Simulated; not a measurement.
# Straining VBiO4 (I4_1/a): density functionals against G0W0

Aim: how the gap of VBiO4 (I4_1/a) follows strain, by a semilocal functional, a hybrid and G0W0.

Calculated with an electronic-structure code; a semilocal functional, HSE06 and G0W0, plane waves, PAW.

### Step 1. Starting point

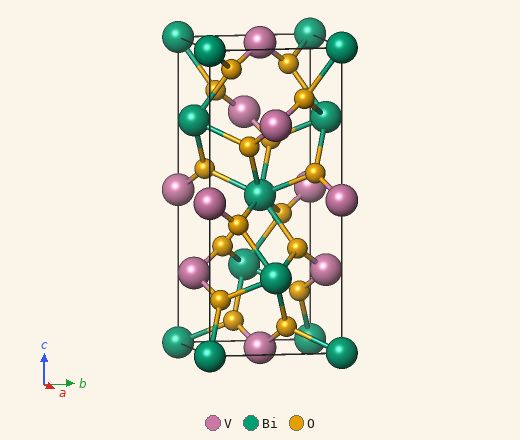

Start, viewed slightly off an axis; vanadium pink, bismuth teal, oxygen orange. This picture shows the conventional cell, with its axes. Some periodic images of atoms are drawn too.

The start is the Materials Project's (PBE, PBE+U or r2SCAN) relaxed structure. Spin-orbit coupling is left out unless a step names it.

### Step 2. Unstrained: relaxing the ions

Gaps follow bond lengths, so the structure is brought to rest first.

This step: DFT, PBE, plane waves, PAW; PAW set soft_1.

Contents of input.yaml:

```yaml
crystal:
  lattice:
    - [-2.56105292, 2.56105292, 5.7960647]
    - [2.56105292, -2.56105292, 5.7960647]
    - [2.56105292, 2.56105292, -5.7960647]
  atoms:
    - { symbol: V, position: [0.5, 0.5, 0.0] }
    - { symbol: V, position: [0.25, 0.75, 0.5] }
    - { symbol: Bi, position: [0.0, 0.0, 0.0] }
    - { symbol: Bi, position: [0.75, 0.25, 0.5] }
    - { symbol: O, position: [0.17085109, 0.56190276, 0.89100626] }
    - { symbol: O, position: [0.31190276, 0.9208965, 0.89105167] }
    - { symbol: O, position: [0.02984483, 0.42085109, 0.10894833] }
    - { symbol: O, position: [0.6708965, 0.27984483, 0.10899374] }
    - { symbol: O, position: [0.0791035, 0.97015517, 0.39100626] }
    - { symbol: O, position: [0.72015517, 0.82914891, 0.39105167] }
    - { symbol: O, position: [0.57914891, 0.68809724, 0.60899374] }
    - { symbol: O, position: [0.43809724, 0.3291035, 0.60894833] }
kpoints:
  mp_grid: { grid: [6, 6, 6] }
hamiltonian:
  xc: pbe
  pseudopotentials: { kind: paw, paw: { folder: soft_1 } }
scf:
  occupations: { method: fermi_dirac, width: 0.02 }
relax:
  f_tol: 0.01
```

Launch:

```
> dft run input.yaml --threads 3 --pin off --max-ram 92160MiB --backend cuda --events-out ev --progress --plain --runs-dir out --devices 1 --max-vram 13GiB
```

Numbers of over 12 decimals in the logs are rounded to 6 here.

The program printed:

```text
GPUs: using 1 of 1 available (devices: 1).
Engine: dft, x86_64-unknown-linux-gnu
Pseudopotentials: kind: paw
Pseudopotential: V, paw, valence charge 13, recommended cutoff 420 eV (normal), soft_1/V.paw
Pseudopotential: Bi, paw, valence charge 15, recommended cutoff 420 eV (normal), soft_1/Bi.paw
Pseudopotential: O, paw, valence charge 6, recommended cutoff 420 eV (normal), soft_1/O.paw
Functional definition: PBE
  parameter kappa = 0.804
  parameter beta = 0.066725
  exchange = pbe_x(kappa = kappa, mu = beta*pi^2/3)
  correlation = pbe_c(beta = beta)
device memory: the entry about to start is reckoned to put 4.4 GiB on a device that reports 36.7 GiB free (of which the cap on the GPU budget leaves the run 13.0 GiB)
GPU FFT provider: cuFFT
GPU libraries: cuBLAS 13.8.2, cuFFT 12.4.0, cuSOLVER 12.3.4
Crystal: 12 atoms, lattice volume = 152.065 Å³
Basis set: ecut = 420 eV, 2995 PW (Γ), exchange–correlation on 96×96×96 points (8 copies of the dense FFT grid, shifted against one another)
Bands: 64, of which v1, the nominal top of the filled ones, is band 52 counted from 1 (51 counted from 0)
Symmetry: 8 space group operations
Space group: I41/a (ITA 88), of the structure as read, at distance tolerance 5.3e-5 Å
k-points: 36 of 216
Non-local potential: V, projectors of the file, l = 0: 3, l = 1: 2, l = 2: 3, l = 3: 1
Non-local potential: Bi, projectors of the file, l = 0: 2, l = 1: 2, l = 2: 2, l = 3: 1
Non-local potential: O, projectors of the file, l = 0: 2, l = 1: 2, l = 2: 1
PAW form: soft (Blöchl's): semilocal exchange-correlation on the pseudo side does not see the compensation charge
PAW one-centre angular grid: V, 590 points (default); XC on 64 Gauss nodes
PAW one-centre angular grid: Bi, 590 points (default); XC on 64 Gauss nodes
PAW one-centre angular grid: O, 110 points (default); XC on 64 Gauss nodes
Initial density: superposition of atomic densities (chi_scale 0.1, normalization cell, long waves kept (reshape's long-wave potential 0.01 eV rms))
Initial wavefunctions: pseudopotential atomic-orbital guess
GPU buffer pool allocated for 110592 grid points (all kernels)
GPU transforms: local potential and band sums: pruned to the plane-wave sphere, on 45×45×45
Functional: x = pbe(κ = 0.804, μ = 0.219515), c = pbe(β = 0.066725)
SCF iter   1: F=—  HF=-35169.242989 eV  |F-HF|=—  |Δ(HF+E_count)|=         —  Δρ=7.91e-2  dr2=1.67e1  ethr=3.10e-3  ⟨swp⟩=6.0  Hψ=7767  notcnv=0
preconditioner: auto → Resta (q_TF=auto, 2.561 Å⁻¹)  ε∞=5.5  [insulator: Δε(μ)=1.298 eV  Ē_g=13.333 eV  σ=0.020 eV  W_gap=1.00  n_scr=36 (ndim 8)  ℏωp=28.2 eV  f_vac=0.000  D(μ)=0.00/eV (n_scr^D=0)  ε∞_Penn≈5.5]
SCF iter   2: F=—  HF=-35167.082635 eV  |F-HF|=—  |Δ(HF+E_count)|=    2.16e0  Δρ=4.18e-2  dr2=4.50e0  ethr=3.10e-3  ⟨swp⟩=2.2  Hψ=3696  notcnv=0  defer=264
[...]
SCF 1 converged in 8 iterations: F = -35166.499470 eV  dr2 = 9.60e-8
[...]
relax step   1: F+E_penalty+E_count = -35166.49947013 eV  Δ(F+E_penalty+E_count) = +0.000e0 eV  max|allowed force component| = 1.034e-1 eV/Å  Δτ_max = 0.0000 Å  (8 SCF iters, dr2 threshold 2.50e-6 eV, accepted)
[...]
relax step   2: F+E_penalty+E_count = -35166.50134923 eV  Δ(F+E_penalty+E_count) = -1.879e-3 eV  max|allowed force component| = 3.035e-2 eV/Å  Δτ_max = 0.0046 Å  (6 SCF iters, dr2 threshold 6.69e-7 eV, accepted)
[...]
relax step   3: F+E_penalty+E_count = -35166.50163987 eV  Δ(F+E_penalty+E_count) = -2.906e-4 eV  max|allowed force component| = 6.609e-3 eV/Å  Δτ_max = 0.0061 Å  (6 SCF iters, accepted)
SCF converged after 6 iterations
Free energy (F): -35166.501640 eV
Harris-Foulkes:  -35166.501640 eV  (|F-HF|=4.82e-9)
Internal energy: -35166.501640 eV  (E = F + TS)
E sigma→0 (E₀):  -35166.501640 eV
Fermi energy:    9.946294 eV
--- Per-component energies (eV) ---
  E_band       = -668.616367
  E_kinetic    = 2434.697233
  E_local      = -7677.679503  (includes V_loc(G=0)·N_el)
  E_nonlocal   = 1394.157535
  E_hartree    = 2902.341221
  E_xc         = -1109.888325
  E_vxc        = -1287.704763  (∫ρ·V_xc dr)
  E_paw        = -24863.795455  (= ΣΔE_a)
  E_vpaw       = -1336.772150  (= ΣTr[D̂ρ^β])
  E_aug_tail   = 0.008626  (compensation charges beyond the density's cutoff)
  E_ewald      = -8246.342972
  E_smearing   = -0.000000  (= −TS)
  E_closure    = -0.000000  (closes the sum)
  Σ components = -35166.501640   (vs F -35166.501640, Δ=0.00e0)
--- Forces (eV/Å), atoms counted from 1 ---
  atom   1  V      0.00000000     0.00000000     0.00000000
  atom   2  V     -0.00000000     0.00000000     0.00000000
  atom   3  Bi     0.00000000     0.00000000     0.00000000
  atom   4  Bi     0.00000000     0.00000000     0.00000000
  atom   5  O      0.00660943     0.00213319     0.00299095
  atom   6  O     -0.00213319     0.00660943     0.00299095
  atom   7  O      0.00213319    -0.00660943     0.00299095
  atom   8  O     -0.00660943    -0.00213319     0.00299095
  atom   9  O      0.00660943     0.00213319    -0.00299095
  atom  10  O     -0.00213319     0.00660943    -0.00299095
  atom  11  O     -0.00660943    -0.00213319    -0.00299095
  atom  12  O      0.00213319    -0.00660943    -0.00299095
  max |Σ_I F_I| component: 4.34e-18 eV/Å
--- Relaxed structure (3 steps of the walk, 3 accepted, 0 SCFs on fresh bases) ---
  F+E_penalty+E_count = -35166.50163987 eV   max|allowed force component| = 6.609e-3 eV/Å
  atoms:
    - { symbol: V, position: [0.500000, 0.500000, 0] }
    - { symbol: V, position: [0.250000, 0.750000, 0.500000] }
    - { symbol: Bi, position: [0, 0, 0] }
    - { symbol: Bi, position: [0.750000, 0.250000, 0.500000] }
    - { symbol: O, position: [0.171200, 0.560454, 0.890380] }
    - { symbol: O, position: [0.310454, 0.920073, 0.889254] }
    - { symbol: O, position: [0.030820, 0.421200, 0.110746] }
    - { symbol: O, position: [0.670073, 0.280820, 0.109620] }
    - { symbol: O, position: [0.079927, 0.969180, 0.390380] }
    - { symbol: O, position: [0.719180, 0.828800, 0.389254] }
    - { symbol: O, position: [0.578800, 0.689546, 0.609620] }
    - { symbol: O, position: [0.439546, 0.329927, 0.610746] }
```

Elapsed: 11 s, on 1 × NVIDIA H100 80GB HBM3 (shared by 6 runs) with 3 threads of AMD EPYC 7R13 (Zen 3), shared host; peak memory 0.98 GiB; 23 s of CPU time.

Relaxation path:

```
step  energy less that of the first step (eV)  largest force component (eV/Å)
   1                                   0.0000                          0.1034
   2                                  -0.0019                          0.0304
   3                                  -0.0022                          0.0066
```

Forces are held to the 8 operations that the run works with; a distortion that breaks them can't arise in this run.

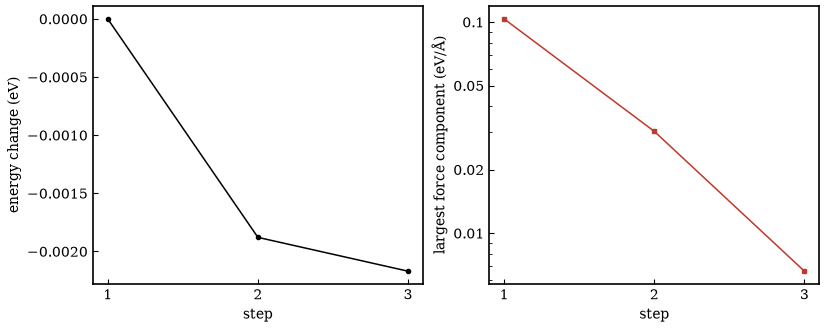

Energy and largest force along the relaxation.

### Step 3. Unstrained: PBE

Contents of input.yaml:

```yaml
crystal:
  lattice:
    - [-2.56105292, 2.56105292, 5.7960647]
    - [2.56105292, -2.56105292, 5.7960647]
    - [2.56105292, 2.56105292, -5.7960647]
  atoms:
    - { symbol: V, position: [0.5, 0.5, 0.0] }
    - { symbol: V, position: [0.25, 0.75, 0.5] }
    - { symbol: Bi, position: [0.0, 0.0, 0.0] }
    - { symbol: Bi, position: [0.75, 0.25, 0.5] }
    - { symbol: O, position: [0.1711996351, 0.5604535023, 0.8903801152] }
    - { symbol: O, position: [0.3104535023, 0.920073387, 0.8892538672] }
    - { symbol: O, position: [0.0308195198, 0.4211996351, 0.1107461328] }
    - { symbol: O, position: [0.670073387, 0.2808195198, 0.1096198848] }
    - { symbol: O, position: [0.079926613, 0.9691804802, 0.3903801152] }
    - { symbol: O, position: [0.7191804802, 0.8288003649, 0.3892538672] }
    - { symbol: O, position: [0.5788003649, 0.6895464977, 0.6096198848] }
    - { symbol: O, position: [0.4395464977, 0.329926613, 0.6107461328] }
kpoints:
  mp_grid: { grid: [6, 6, 6] }
  band_path:
    path:
      - [0.0, 0.0, 0.0]
      - [0.0, 0.0, 0.5]
      - [0.25, 0.25, 0.25]
      - [0.0, 0.5, 0.0]
      - [0.5, 0.5, -0.5]
      - [0.29881021, 0.70118979, -0.29881021]
      - [-0.29881021, 0.29881021, 0.29881021]
      - [-0.09762042, 0.09762042, 0.5]
      - [0.0, 0.0, 0.35]
      - [0.1666666667, -0.1666666667, -0.3333333333]
      - [-0.239048168, 0.239048168, 0.239048168]
    npoints: 1
hamiltonian:
  xc: pbe
  pseudopotentials: { kind: paw, paw: { folder: soft_1 } }
scf:
  occupations: { method: fermi_dirac, width: 0.02 }
  n_extra_bands: 8
output:
  eigenvalues: true
  forces: true
  stress: true
```

The program printed:

```text
[...]
GPUs: using 1 of 1 available (devices: 1).
[...]
GPU FFT provider: cuFFT
GPU libraries: cuBLAS 13.8.2, cuFFT 12.4.0, cuSOLVER 12.3.4
Crystal: 12 atoms, lattice volume = 152.065 Å³
Basis set: ecut = 420 eV, 2995 PW (Γ), exchange–correlation on 96×96×96 points (8 copies of the dense FFT grid, shifted against one another)
Bands: 60, of which v1, the nominal top of the filled ones, is band 52 counted from 1 (51 counted from 0)
Symmetry: 8 space group operations
[...]
k-points: 36 of 216
[...]
GPU buffer pool allocated for 110592 grid points (all kernels)
[...]
SCF iter   1: F=—  HF=-35169.287304 eV  |F-HF|=—  |Δ(HF+E_count)|=         —  Δρ=7.92e-2  dr2=1.67e1  ethr=3.10e-3  ⟨swp⟩=6.0  Hψ=7072  notcnv=0
[...]
SCF iter   9: F=-35166.501640 eV  HF=-35166.501640 eV  |F-HF|=2.12e-8  |Δ(HF+E_count)|=   3.54e-7  Δρ=5.51e-6  dr2=4.26e-8  ethr=9.62e-11  ⟨swp⟩=10.8  Hψ=8939  notcnv=0
SCF 1 converged in 9 iterations: F = -35166.501640 eV  dr2 = 4.26e-8
[...]
NSCF: frozen V_eff on 11 k-points
SCF converged after 9 iterations
Free energy (F): -35166.501640 eV
[...]
Internal energy: -35166.501640 eV  (E = F + TS)
E sigma→0 (E₀):  -35166.501640 eV
Fermi energy:    9.946308 eV
[...]
--- Forces (eV/Å), atoms counted from 1 ---
  atom   1  V     -0.00000000     0.00000000     0.00000000
  atom   2  V     -0.00000000     0.00000000     0.00000000
  atom   3  Bi     0.00000000     0.00000000     0.00000000
  atom   4  Bi    -0.00000000     0.00000000     0.00000000
  atom   5  O      0.00665713     0.00208027     0.00296152
  atom   6  O     -0.00208027     0.00665713     0.00296152
  atom   7  O      0.00208027    -0.00665713     0.00296152
  atom   8  O     -0.00665713    -0.00208027     0.00296152
  atom   9  O      0.00665713     0.00208027    -0.00296152
  atom  10  O     -0.00208027     0.00665713    -0.00296152
  atom  11  O     -0.00665713    -0.00208027    -0.00296152
  atom  12  O      0.00208027    -0.00665713    -0.00296152
  max |Σ_I F_I| component: 3.04e-18 eV/Å
--- Stress (GPa, compression-positive) ---
        4.340584       0.000000       0.000000
       -0.000000       4.340584       0.000000
        0.000000       0.000000       4.491228
  P = ⅓ Tr σ = 4.3908 GPa (43.908 kbar)
--- Band table (eV; the first three rows and the last of 36) ---
  k-point 0: bands = [... 48 lower, 7.8902, 8.1746, 8.1746, 8.3828, 11.2531, 11.7214, 11.9808, 12.2426, ... 4 higher]
  k-point 1: bands = [... 48 lower, 7.9348, 8.0683, 8.2372, 8.4038, 11.3178, 11.6624, 11.7936, 11.8998, ... 4 higher]
  k-point 2: bands = [... 48 lower, 7.7724, 7.9707, 8.2010, 8.8846, 11.3532, 11.6008, 11.6147, 12.0183, ... 4 higher]
  k-point 35: bands = [... 48 lower, 7.8858, 7.8858, 8.1077, 8.1077, 11.8117, 11.8117, 11.8811, 11.8811, ... 4 higher]
```

Elapsed: 9.9 s, on 1 × NVIDIA H100 80GB HBM3 (shared by 6 runs) with 3 threads; peak memory 0.98 GiB; 12 s of CPU time.

In the SCF lines HF is the Harris–Foulkes energy and dr2 the Hartree energy of the density residual, in eV; the loop may stop once dr2 is under the threshold and the program's other checks hold. Hψ counts applications of the Hamiltonian.

This step gave:

```yaml
pressure: 4.391 GPa
gap: 2.150 eV
valence_top_at: k = (0.000, 0.000, 0.333)
conduction_bottom_at: k = (-0.239, 0.239, 0.239)
least_direct_gap: 2.230 eV
```

The gap is indirect, with the least direct gap 0.08 eV higher. The pressure of 4 GPa says that this functional would expand the cell; it is kept.

### Step 4. Unstrained: G0W0

G0W0 replaces the xc potential by the self-energy, built once from these orbitals. Only a window of levels is corrected, while the sums run over the empty bands that the input names. This step takes PAW set soft_1 files.

This step: G0W0 on PBE, plane waves, PAW; PAW set soft_1.

input.yaml, the sections that differ from step 3:

```yaml
kpoints:
  mp_grid: { grid: [4, 4, 4] }
scf:
  occupations: { method: fixed }
gw:
  n_empty_bands: 571
  ecut_chi: 140
  qp_bands: [v4, c4]
  qp_kpoints: band_edges
  screening: { model: contour_deformation }
# crystal, hamiltonian: as in step 3
# output: removed
```

The program printed:

```text
GPUs: using 1 of 1 available (devices: 1).
[...]
GPU FFT provider: cuFFT
GPU libraries: cuBLAS 13.8.2, cuFFT 12.4.0, cuSOLVER 12.3.4
Crystal: 12 atoms, lattice volume = 152.065 Å³
Basis set: ecut = 420 eV, 2995 PW (Γ)
Bands: 64, of which v1, the nominal top of the filled ones, is band 52 counted from 1 (51 counted from 0)
Symmetry: 8 space group operations
[...]
k-points: 14 of 64
[...]
GPU buffer pool allocated for 110592 grid points (all kernels)
[...]
SCF iter   1: F=—  HF=-35169.286900 eV  |F-HF|=—  |Δ(HF+E_count)|=         —  Δρ=7.92e-2  dr2=1.67e1  ethr=3.10e-3  ⟨swp⟩=4.0  Hψ=2624  notcnv=0  defer=110
[...]
SCF iter  10: F=-35166.501325 eV  HF=-35166.501325 eV  |F-HF|=1.95e-8  |Δ(HF+E_count)|=   2.30e-7  Δρ=4.08e-6  dr2=3.02e-8  ethr=9.62e-11  ⟨swp⟩=9.2  Hψ=3040  notcnv=0
SCF 1 converged in 10 iterations: F = -35166.501325 eV  dr2 = 3.02e-8
[...]
G₀W₀ screening: q 1/14
[... further progress lines ...]
[...]
SCF converged after 10 iterations
Free energy (F): -35166.501325 eV
[...]
Internal energy: -35166.501325 eV  (E = F + TS)
E sigma→0 (E₀):  -35166.501325 eV
Fermi energy:    8.781340 eV
[...]
--- Band table (eV; the first three rows and the last of 14) ---
  k-point 0: bands = [... 48 lower, 7.8903, 8.1747, 8.1747, 8.3829, 11.2530, 11.7213, 11.9805, 12.2423, ... 8 higher]
  k-point 1: bands = [... 48 lower, 7.7385, 7.8562, 8.2514, 8.7333, 11.4218, 11.5055, 11.6189, 11.9471, ... 8 higher]
  k-point 2: bands = [... 48 lower, 7.9229, 7.9229, 8.5418, 8.5418, 11.6498, 11.6498, 11.8899, 11.8899, ... 8 higher]
  k-point 13: bands = [... 48 lower, 7.8859, 7.8859, 8.1078, 8.1078, 11.8114, 11.8114, 11.8810, 11.8810, ... 8 higher]
--- G₀W₀: contour deformation, 7 samples at zero and on the imaginary axis and 1 off it, 64 q-points, 571 empty bands' worth ---
  eigenvalues of the whole cell's RPA ε∞ on this k-mesh (on a slab, of 1 + 4πα/V) = 6.0684, 7.1988, 7.1988; static W/v taken at q = 0 is 0.145261
  bands read: the sum over 623 bands ends inside a degenerate multiplet in 5 slots, whose members it reads at an even weight; the widest, k=0: bands 623 to 624 (counted from 1) at 1/2 each
  gw.qp_kpoints: band_edges: 14 of 14 stored k-points solved, in 1 pass; an edge of the gap read off the rows below is read off those points alone
    ik  band        ε_KS         Σx   Σc(E_QP)       V_xc       Z   E_QP_lin       E_QP  E_QP is
     0    49      7.8903   -23.8453     3.2299   -20.3632  0.7218     7.6369     7.6381  root
     0    50      8.1747   -25.6405     4.7326   -20.5883  0.7073     7.8528     7.8550  root
     0    51      8.1747   -25.6405     4.7326   -20.5883  0.7073     7.8528     7.8550  root
     0    52      8.3829   -25.8598     4.2376   -21.3652  0.7190     8.1246     8.1258  root
     0    53     11.2530   -15.9257    -5.9685   -23.0232  0.7205    12.4095    12.3820  root
     0    54     11.7213   -16.5943    -5.9734   -23.7314  0.7143    12.9170    12.8850  root
     0    55     11.9805   -17.2058    -6.5052   -24.9080  0.6828    13.2282    13.1775  root
     0    56     12.2423   -17.4218    -6.4043   -24.9474  0.6815    13.4163    13.3636  root
[...]
13    53     11.8114   -17.0006    -6.3596   -24.5361  0.6923    13.0303    12.9872  root
    13    54     11.8114   -17.0006    -6.3596   -24.5361  0.6923    13.0303    12.9872  root
    13    55     11.8810   -16.8068    -6.2641   -24.2627  0.7007    13.1118    13.0729  root
    13    56     11.8810   -16.8068    -6.2641   -24.2627  0.7007    13.1118    13.0729  root
```

It took 81 s on 1 × NVIDIA H100 80GB HBM3 (shared by 6 runs) with 3 threads; peak memory 2.4 GiB; 2.2 min of CPU time.

Numbers from this step:

| Property | Result |
| --- | --- |
| bands summed | 623 |
| RPA ε∞ on this mesh (eigenvalues) | 6.068, 7.199, 7.199 |
| plane waves in the screening matrix | 559 |
| q-points in the mesh | 64 |
| G0W0 gap on the mesh | 3.569 eV |
| k of the valence top | 0.25, -0.25, 0.25 |
| k of the conduction bottom | 0, -0.5, 0 |
| starting gap on the mesh | 2.256 eV |
| Z at the valence top | 0.7349 |
| Z at the conduction bottom | 0.7179 |
| least direct G0W0 gap on the computed points | 3.569 eV |

The gap on the mesh goes from 2.26 eV to 3.57 eV, a correction of +1.31 eV. Between the two edge states, bare exchange in place of the xc potential would open the gap by 10.43 eV, and correlation takes back 9.13 eV. The start differs from the 2.15 eV found before because this mesh misses an edge.

(Part 1 of 5 ends here.)

[Paths, hosts, dates, memory and timing lines, banners, echoed tables and standing remarks are left out of the program output.]

[Logs are printed without paths, hosts, clocks, repeated set-up lines and the standing remarks that a program may print on its own settings, such as how far it seeks lower states.]

[Runs of the session that timed out or met a known fault of the program may be left out.]

[Cells called generated may have been cut or substituted from an entry of the Crystallography Open Database or the Materials Project.]

[Hosts, paths, dates, database ids (printed as entryN), source tags and the programs' standing remarks are cut or masked in the printed files.]
